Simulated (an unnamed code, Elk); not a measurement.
# How far do independent atoms describe K3Al?

Structure refinements treat a crystal as free atoms side by side. For a made-up structure of K3Al (cell and positions from a PBE relaxation) the runs below show what the calculated density changes in F(hkl).

Main program and level: Elk 11.2.3 (patched build); DFT, PBE, all-electron APW+lo, Dirac cores, scalar-relativistic bands, static density, no spin.

The structure was built from a prototype and need not be the compound's stable phase.

## Step 1: Starting point

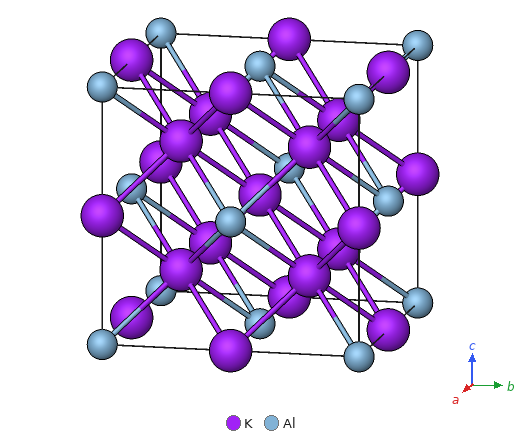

The starting structure, seen slightly off an axis (potassium purple, aluminium light blue). This picture shows the conventional cell, with its axes. Some periodic images of atoms are drawn too.

## Step 2: Ground state and structure factors

An all-electron density is needed, since X-rays see the cores too. Task 0 finds the density and task 195 Fourier-transforms it; tshift is off so that phases refer to the origin typed.

Contents of elk.in:

```
tasks
  0
  195

xctype
  20

spinpol
  .false.

rgkmax
  7.0

gmaxvr
  14.0

lmaxo
  7

lmaxapw
  8

swidth
  0.002

tshift
  .false.

ramdisk
  .false.

hmaxvr
  5.5

maxscl
  120

epspot
  1e-06

sppath
  './'

avec
  0.00000000000 8.56203005636 8.56203005636
  8.56203005636 -0.00000000000 8.56203005636
  8.56203005636 8.56203005636 0.00000000000

atoms
  2
  'K.in'
  3
  0.5000000000 0.5000000000 0.5000000000   0.000000 0.000000 0.000000
  0.7500000000 0.7500000000 0.7500000000   0.000000 0.000000 0.000000
  0.2500000000 0.2500000000 0.2500000000   0.000000 0.000000 0.000000
  'Al.in'
  1
  -0.0000000000 0.0000000000 0.0000000000   0.000000 0.000000 0.000000

ngridk
  5 5 5
```

Run with:

```
$ OMP_NUM_THREADS=4 elk
```

Numbers of over 12 decimals in the logs are rounded to 6 here.

What it wrote:

```text
┌─────────────────────────┐
│ Elk code version 11.2.3 │
└─────────────────────────┘

All units are atomic (Hartree, Bohr, etc.)

┌─────────────────────────────────────────────────┐
│ Ground-state run starting from atomic densities │
└─────────────────────────────────────────────────┘

Lattice vectors :
   0.000000000       8.562030056       8.562030056
   8.562030056      -0.000000000       8.562030056
   8.562030056       8.562030056       0.000000000

Reciprocal lattice vectors :
 -0.3669214699      0.3669214699      0.3669214699
  0.3669214699     -0.3669214699      0.3669214699
  0.3669214699      0.3669214699     -0.3669214699

Unit cell volume      :    1255.336741
Brillouin zone volume :   0.1975965535

Muffin-tin inner radius fraction :   0.1000000000E-01

Nuclei treated as point charges

Species : 1 (K)
 parameters loaded from : K.in
 name : potassium
 nuclear charge    :   -19.00000000
 electronic charge :    19.00000000
 atomic mass :    71271.84090
 muffin-tin radius :    2.400000000
 number of radial points in muffin-tin :    993
 inner part over the whole radius :   0.9891652203E-02
 number on inner part of muffin-tin    :    697
 approximate nuclear radius :   0.6514746337E-04
 number of mesh points to nuclear radius :    319
 atomic positions (lattice), magnetic fields (Cartesian) :
  1 :   0.50000000  0.50000000  0.50000000    0.00000000  0.00000000  0.00000000
  2 :  -0.25000000 -0.25000000 -0.25000000    0.00000000  0.00000000  0.00000000
  3 :   0.25000000  0.25000000  0.25000000    0.00000000  0.00000000  0.00000000

Species : 2 (Al)
 parameters loaded from : Al.in
 name : aluminium
 nuclear charge    :   -13.00000000
 electronic charge :    13.00000000
 atomic mass :    49184.33496
 muffin-tin radius :    2.200000000
 number of radial points in muffin-tin :    793
 inner part over the whole radius :   0.9821194981E-02
 number on inner part of muffin-tin    :    552
 approximate nuclear radius :   0.5839653600E-04
 number of mesh points to nuclear radius :    244
 atomic positions (lattice), magnetic fields (Cartesian) :
  1 :   0.00000000  0.00000000  0.00000000    0.00000000  0.00000000  0.00000000

Total number of atoms per unit cell :    4
Total muffin-tin volume :    218.3197455
 ratio of muffin-tin to unit cell volume :   0.1739132922

Spin treatment :
 spin-unpolarised

Number of Bravais lattice symmetries :   48
Number of crystal symmetries         :   48
Crystal has inversion symmetry
Real symmetric eigensolver will be used

k-point grid :      5     5     5
k-point offset :    0.000000000       0.000000000       0.000000000
k-point set is reduced with full crystal symmetry group
Total number of k-points :       10

Muffin-tin radius times maximum |G+k| :    7.000000000
 using average radius
Maximum |G+k| for APW functions       :    2.978723404
Maximum (1/2)|G+k|²                   :    4.436396560
Maximum |G| for potential and density :    14.00000000
Constant for pseudocharge density :    8
 order of it for each species :   15  15
 order of it for pair densities of each species (exact exchange by exxq0 0: 16) :   10   8
Radial integration step length :    1

G-vector grid sizes :     54    54    54
Number of G-vectors :    58071

Maximum angular momentum used for
 APW functions            :    8
 outer part of muffin-tin :    7
 inner part of muffin-tin :    2

Total nuclear charge    :   -70.00000000
Total core charge       :    34.00000000
Total valence charge    :    36.00000000
Total excess charge     :    0.000000000
Total electronic charge :    70.00000000

Effective Wigner radius, rₛ :    1.623770063

Number of empty states         :     16
Total number of valence states :     35
Total number of core states    :     34

Third-order local-orbitals added for an l without core states : T
Total number of local-orbitals :     34

Exchange-correlation functional :     20     0     0
 Perdew-Burke-Ernzerhof, Phys. Rev. Lett. 77, 3865 (1996)
 gradient requirement :    1
[...]
exchange                    :     -116.04566071983
 correlation                 :     -2.739644
 electron entropic           :    -0.20286526209423E-02
 total energy                :     -2050.0807623486

Density of states at Fermi energy :    146.7053316
 (states/Hartree/unit cell)

Estimated indirect band gap :   0.5514397856E-02
 from k-point 5 to k-point 9
Estimated direct band gap   :   0.7459757417E-02
 at k-point 5

Charges :
 core                        :    34.00000000
 valence                     :    36.00000000
 interstitial                :    6.224560391
 muffin-tins (core leakage)
  species : 1 (K)
   atom 1                    :    17.53349385     ( -0.1024886487E-06)
   atom 2                    :    17.55550140     ( -0.1025644227E-06)
[...]
species : 2 (Al)
[...]
total in muffin-tins        :    63.77543961
 total calculated charge     :    69.99952799
 total charge                :    70.00000000
 error                       :   0.4720136279E-03

RMS change in Kohn-Sham potential (target) :   0.4411075871     (  0.1000000000E-05)
Absolute change in total energy (target)   :   0.5598698381     (  0.1000000000E-03)

[... loops 3 to 12 left out ...]

┌──────────────────┐
│ Loop number : 13 │
└──────────────────┘

Energies :
 Fermi                       :     0.67091164814652E-01
 sum of occupied eigenvalues :     -1181.1407609085
 electron kinetic            :      2061.9819717979
 core electron kinetic       :      1894.8946709720
 Coulomb                     :     -3992.3258979043
 Coulomb potential           :     -3089.4699314285
 nuclear-nuclear             :     -263.24571173465
 electron-nuclear            :     -4372.8291022463
 Hartree                     :      643.74891607665
 Madelung                    :     -2447.5909321901
 xc potential                :     -153.65280127794
 exchange                    :     -116.06234260301
 correlation                 :     -2.745885
 electron entropic           :    -0.16247966549352E-02
 total energy                :     -2049.1537781805

Density of states at Fermi energy :    112.0053362
 (states/Hartree/unit cell)

Estimated indirect band gap :   0.6466724598E-02
 from k-point 5 to k-point 9
Estimated direct band gap   :   0.8687318385E-02
 at k-point 5

Charges :
 core                        :    34.00000000
 valence                     :    36.00000000
 interstitial                :    6.215325182
 muffin-tins (core leakage)
  species : 1 (K)
[...]
species : 2 (Al)
[...]
total in muffin-tins        :    63.78467482
 total calculated charge     :    69.99953219
 total charge                :    70.00000000
 error                       :   0.4678090269E-03

RMS change in Kohn-Sham potential (target) :   0.2568036528E-06 (  0.1000000000E-05)
Absolute change in total energy (target)   :   0.5496835320E-04 (  0.1000000000E-03)

Convergence targets achieved

┌──────────────────┐
│ Loop number : 14 │
└──────────────────┘

Energies :
 Fermi                       :     0.67091160524330E-01
 sum of occupied eigenvalues :     -1181.1407633961
 electron kinetic            :      2061.9819707862
 core electron kinetic       :      1894.8946699611
 Coulomb                     :     -3992.3258984733
 Coulomb potential           :     -3089.4699311070
 nuclear-nuclear             :     -263.24571173465
 electron-nuclear            :     -4372.8291036533
 Hartree                     :      643.74891691468
 Madelung                    :     -2447.5909329198
 xc potential                :     -153.65280307542
 exchange                    :     -116.06234271699
 correlation                 :     -2.745885
 electron entropic           :    -0.16247976131343E-02
 total energy                :     -2049.1537798880

Density of states at Fermi energy :    112.0054230
 (states/Hartree/unit cell)

Estimated indirect band gap :   0.6466719072E-02
 from k-point 5 to k-point 9
Estimated direct band gap   :   0.8687313629E-02
 at k-point 5

Charges :
 core                        :    34.00000000
 valence                     :    36.00000000
 interstitial                :    6.215325069
 muffin-tins (core leakage)
  species : 1 (K)
[...]
atom 2                    :    17.58578879     ( -0.1017456519E-06)
   atom 3                    :    17.58578879     ( -0.1017456519E-06)
  species : 2 (Al)
   atom 1                    :    11.03345841     (  0.4556702651E-03)
 total in muffin-tins        :    63.78467493
 total calculated charge     :    69.99953219
 total charge                :    70.00000000
 error                       :   0.4678089214E-03

┌──────────────────────────────┐
│ Self-consistent loop stopped │
└──────────────────────────────┘

Warning : core states of species 2 leak from the muffin-tin :   0.4556702651E-03

Wrote STATE.OUT
```

Elapsed: 14 s, on 4 threads of AMD EPYC 9B45 (Zen 5), shared host; peak memory 0.22 GiB; 24 s of CPU time.

SFACRHO.OUT:

```text

h k l indices transformed by vhmat matrix:
   1.000000000       0.000000000       0.000000000    
   0.000000000       1.000000000       0.000000000    
   0.000000000       0.000000000       1.000000000    

      h      k      l  multipl.   |H|            Re(F)            Im(F)           |F|

      0      0      0      1   0.0000000       70.000000      0.56459389E-15   70.000000    
     -1     -1     -1      8  0.63552663      -5.3158984     -0.21049419E-14   5.3158984    
      0     -1     -1      6  0.73384294      -5.3684345      0.22753546E-14   5.3684345    
      1      1      2     12   1.0378106       55.013658     -0.59213040E-14   55.013658    
      2      1      0     24   1.2169408      -4.9131075     -0.19603808E-13   4.9131075    
      2      2      2      8   1.2710533      -4.8057977     -0.78543408E-14   4.8057977    
      0     -2     -2      6   1.4676859       48.195382      0.59708463E-14   48.195382    
     -1      0      2     24   1.5993736      -4.0148053     -0.21429175E-14   4.0148053    
      2      1     -1     24   1.6409227      -3.9129034      0.79761312E-14   3.9129034    
     -3     -1      0     24   1.7975408       43.414656     -0.15309206E-13   43.414656    
      0     -3     -2     24   1.9065799      -3.3174478     -0.65015393E-14   3.3174478    
      0      3      0      8   1.9065799      -3.2991152      0.43326331E-14   3.2991152    
      0     -2      2     12   2.0756213       39.873357     -0.89436019E-14   39.873357    
      2     -2     -1     48   2.1707367      -2.8329165     -0.10897098E-13   2.8329165    
      0      3     -1     24   2.2015288      -2.7941049      0.24678873E-13   2.7941049    
      0      3      3      6   2.2015288      -2.7952127      0.28645883E-13   2.7952127    
     -1     -4     -3     24   2.3206151       37.155132     -0.25494693E-13   37.155132    
     -1     -1      3     24   2.4060650      -2.5448085     -0.29418916E-13   2.5448085
```

Elk indexes on the primitive cell of elk.in and gives |H| = 4π sin θ/λ in inverse bohr. Below, one row stands for each form hkl of the conventional cell (m members, Friedel mates merged), F is for one primitive cell and the density is static (no thermal factor). Free-atom factors are Waasmaier and Kirfel's, and R is Σm||F|−|F'||/Σm|F|.

| hkl | m | sin θ/λ (Å⁻¹) | abs F, DFT | neutral atoms | diff. |
| --- | --- | --- | --- | --- | --- |
| 111 | 8 | 0.096 | 5.316 | 5.522 | -0.206 |
| 200 | 6 | 0.110 | 5.368 | 5.457 | -0.088 |
| 220 | 12 | 0.156 | 55.014 | 55.120 | -0.106 |
| 311 | 24 | 0.183 | 4.913 | 4.805 | +0.108 |
| 222 | 8 | 0.191 | 4.806 | 4.694 | +0.112 |
| 400 | 6 | 0.221 | 48.195 | 48.175 | +0.020 |
| 331 | 24 | 0.240 | 4.015 | 3.949 | +0.066 |
| 420 | 24 | 0.247 | 3.913 | 3.854 | +0.059 |
| 422 | 24 | 0.270 | 43.415 | 43.375 | +0.039 |
| 511 | 24 | 0.287 | 3.317 | 3.278 | +0.039 |
| 333 | 8 | 0.287 | 3.299 | 3.278 | +0.021 |
| 440 | 12 | 0.312 | 39.873 | 39.830 | +0.043 |
| 531 | 48 | 0.326 | 2.833 | 2.809 | +0.024 |
| 442 | 24 | 0.331 | 2.794 | 2.763 | +0.031 |

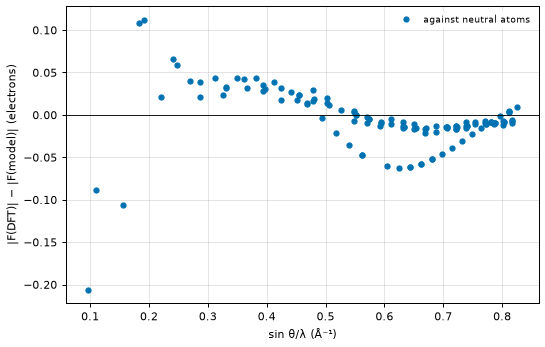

Difference between the calculated structure factors and the independent-atom ones.

## Step 3: The highest occupied states alone

An energy window below the Fermi level keeps the highest occupied states, to see at which angles they scatter; shallow core shells can lie inside it and anion s states outside. No new self-consistency is needed.

elk.in, as its differences from that of step 2:

```diff
@@ -1,3 +1,2 @@
 tasks
-  0
   195
@@ -40,2 +39,5 @@
 
+wsfac
+  -0.484150 0.367090
+
 sppath
```

Run with:

```
$ OMP_NUM_THREADS=4 elk
```

What it wrote:

```text
┌─────────────────────────────────┐
│ Elk code version 11.2.3 started │
└─────────────────────────────────┘

Info(readinput): the functional depends on the density's gradient
 muffin-tin radial points multiplied by    2.00000
 (not where nrmtscf is given)

┌────────────────────┐
│ Current task : 195 │
└────────────────────┘

Info(sfacrho): density structure factors written to SFACRHO.OUT

 Energy window :  -0.4841500000      0.3670900000

┌──────────────────┐
│ Elk code stopped │
└──────────────────┘
```

Run time: 6.2 s. Hardware: 4 threads; peak memory 0.16 GiB.

States within 15 eV below the Fermi level hold 10.43 electrons; any levels below the window count with the cores, and a count that is not whole means the window cuts a band. Their amplitudes can exceed the total, where window and core parts have opposite phase:

| hkl | sin θ/λ (Å⁻¹) | abs F, window | abs F, all |
| --- | --- | --- | --- |
| 111 | 0.096 | 1.666 | 5.316 |
| 200 | 0.110 | 2.167 | 5.368 |
| 220 | 0.156 | 3.291 | 55.014 |
| 311 | 0.183 | 0.184 | 4.913 |
| 222 | 0.191 | 2.169 | 4.806 |
| 400 | 0.221 | 1.982 | 48.195 |
| 331 | 0.240 | 0.079 | 4.015 |
| 420 | 0.247 | 1.586 | 3.913 |
| 422 | 0.270 | 1.256 | 43.415 |
| 511 | 0.287 | 0.117 | 3.317 |

(Continued in part 2 of 2.)

[Logs are printed without paths, hosts, clocks, repeated set-up lines and the standing remarks that a program may print on its own settings, such as how far it seeks lower states.]

[Hosts, paths, dates, database ids (printed as entryN), source tags and the programs' standing remarks are cut or masked in the printed files.]
